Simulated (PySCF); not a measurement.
# C$_{4}$H$_{12}$N$_{2}$Si$_{2}$: what the fields show

The calculation's input:

```
{"job": {"kind": "nmr", "xc": "PBE0", "basis": "pcSseg-1"}, "charge": 0, "multiplicity": 1}
C     -0.479869     0.016993    -1.494347
C     -0.218164     0.150209     0.007772
Si    -1.439852     1.420020     0.750161
C     -0.420923    -1.226016     0.670749
C     -1.743721    -1.745650     0.459381
N     -2.797013    -2.153472     0.274067
Si     1.590422     0.691837     0.323777
N      2.590682    -0.563240    -0.310249
H      0.168242    -0.737542    -1.943525
H     -0.301971     0.963285    -2.002790
H     -1.511375    -0.279563    -1.688545
H     -1.218685     1.486496     2.196108
H     -1.175214     2.726690     0.147015
H     -2.815811     1.019478     0.468306
H     -0.249032    -1.157824     1.748821
H      0.292570    -1.949574     0.261002
H      1.789090     2.025391    -0.260286
H      1.889217     0.699436     1.755875
H      3.573769    -0.538613    -0.093191
H      2.472491    -0.837661    -1.273134
```

Launched as:

```sh
OMP_NUM_THREADS=1 python probes_run.py task.json out
```

Geometry: GFN2-xTB.

Computed with PySCF 2.14.0, PBE0/pcSseg-1, SCF density, gas phase, non-relativistic.

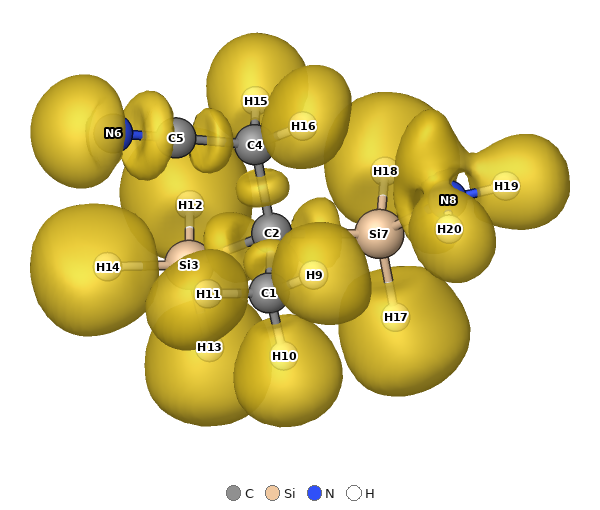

Figure 1. Isosurface of the ELF at 0.8 (yellow), seen at an oblique angle. Only the valence region is drawn (cores and ρ < 0.01 e/Å³ removed).

**What do the ELF domains correspond to?**

The ELF exceeds this value in three regions between bonded C–C atoms (shared pairs), one region between bonded C–N atoms (shared pairs), two regions between bonded C–Si atoms (shared pairs), ten regions around hydrogen nuclei, one lobe on N, pointing away from the bonds (lone pairs) and one joined region spread over several atoms (H, N), in which their bonds and any lone pairs are merged. Along the contacts the grid gives the following. C–N (1.14 Å): the ELF peaks at about 0.85 between the atoms; a short, multiple covalent bond. C–C (1.44 Å): the ELF peaks at about 0.95 between the atoms, as expected for localised, covalent bonding.

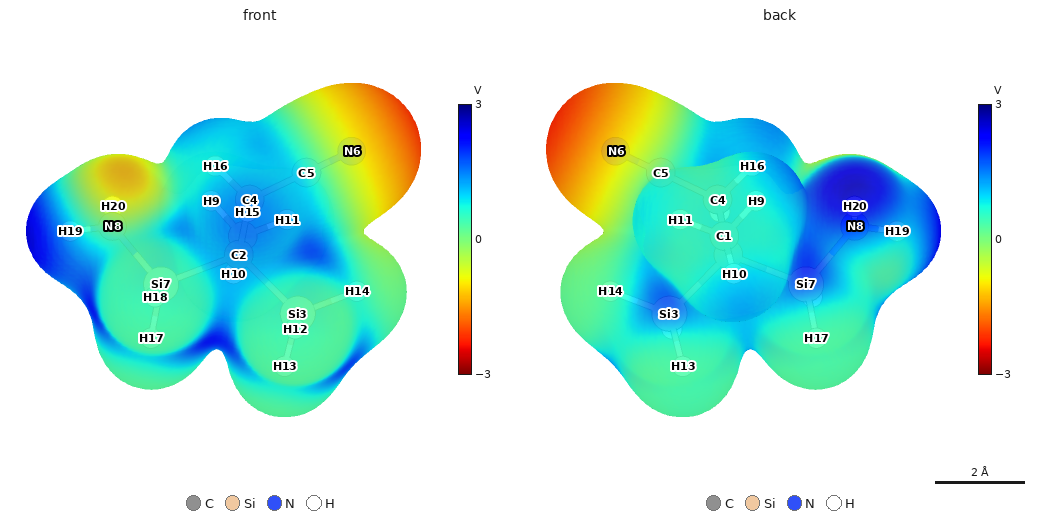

Figure 2. The electrostatic potential painted on the density surface at 0.004 e/bohr³, seen from the front and from behind; red is negative and blue positive.

**Which sites attract a positive test charge, and which a negative one?**

A positive charge is drawn to the negative regions and a negative charge to the positive ones. The most negative region (about −2.2 V) lies over N6, the most positive (about +2.4 V) over H19 and H20. N6 is a likely acceptor of a hydrogen bond.

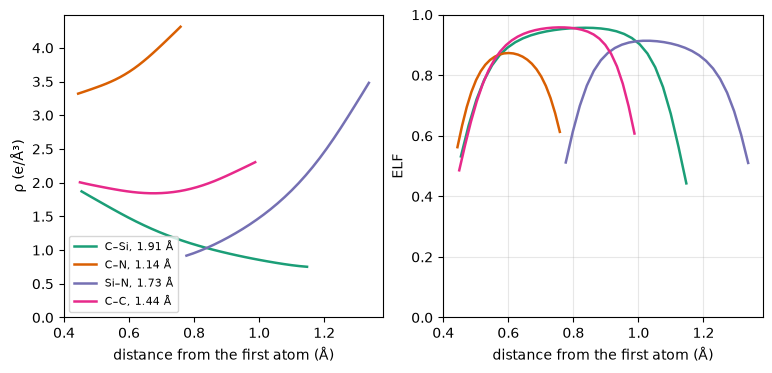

Figure 3. Total electron density and electron localisation function along straight lines between neighbouring atoms. The curves leave out the atomic cores.

**What kind of bonding do the profiles show?**

C–Si (1.91 Å): ρ is about 0.9 e/Å³ halfway; the ELF peaks at about 0.95 between the atoms; a shared electron pair.
C–N (1.14 Å): ρ at the midpoint is about 3.6 e/Å³; the ELF peaks at about 0.85 between the atoms: a multiple bond.
Si–N (1.73 Å): the density is about 1.1 e/Å³ at the midpoint; the ELF peaks at about 0.90 between the atoms (a shared but strongly polarised pair).
C–C (1.44 Å): the density is about 1.9 e/Å³ at the midpoint; the ELF peaks at about 0.95 between the atoms; a covalent bond.

Time and hardware: the PBE0/pcSseg-1 NMR shielding run behind this (20 atoms in its input) took 87 s of wall time on one thread of Arm Neoverse N1, with a peak memory of 1 GiB. The host was shared with other jobs.
